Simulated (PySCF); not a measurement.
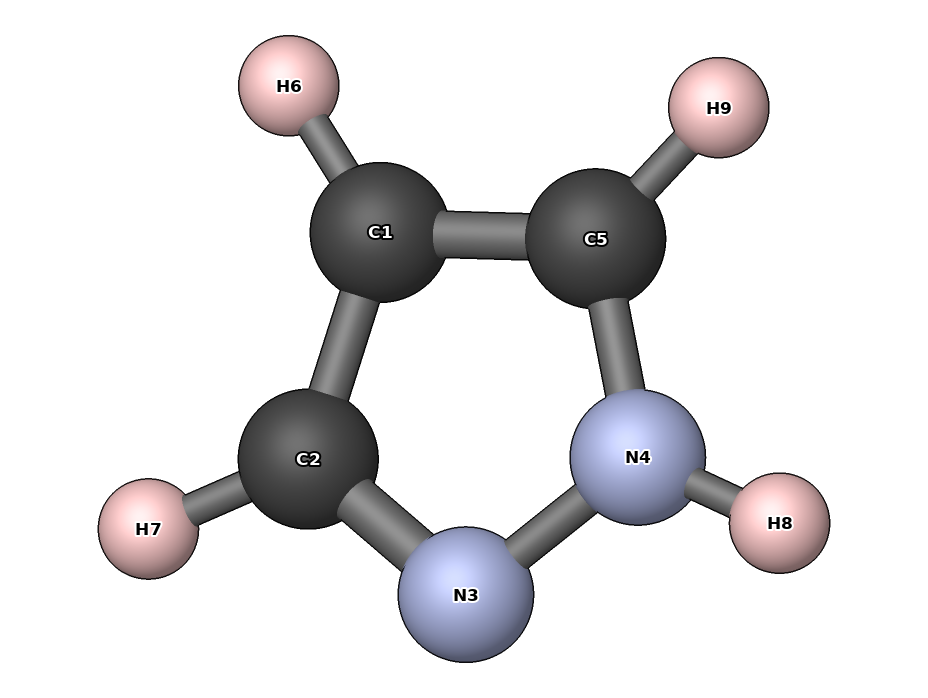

The thickness of each stick grows with its Mayer bond order. The computed structure is the end point of a PBE0-D3(BJ)/def2-TZVP optimisation. No frequency run is at hand to confirm it as a minimum. Computed with PBE0/pcSseg-2 (PySCF 2.14.0).

Which bond has the highest Mayer bond order?

C2–N3, 1.65, at a length of 1.324 Å.

List the Mayer bond orders of C1–C2, C1–C5, C1–H6, C2–N3, C2–H7, N3–N4, N4–C5, N4–H8, C5–H9.

```tsv
bond	Mayer order	length (Å)
C1–C2	1.34	1.406
C1–C5	1.55	1.374
C1–H6	1.02	1.077
C2–N3	1.65	1.324
C2–H7	1.01	1.080
N3–N4	1.13	1.332
N4–C5	1.29	1.348
N4–H8	0.98	1.004
C5–H9	0.98	1.078
```

Cost: the PBE0/pcSseg-2 NMR shielding run behind this (9 atoms in its input) needed 22 s of wall time on one thread of Arm Neoverse V1, with a peak memory of 1.1 GiB. The host was shared, so the time is rough.
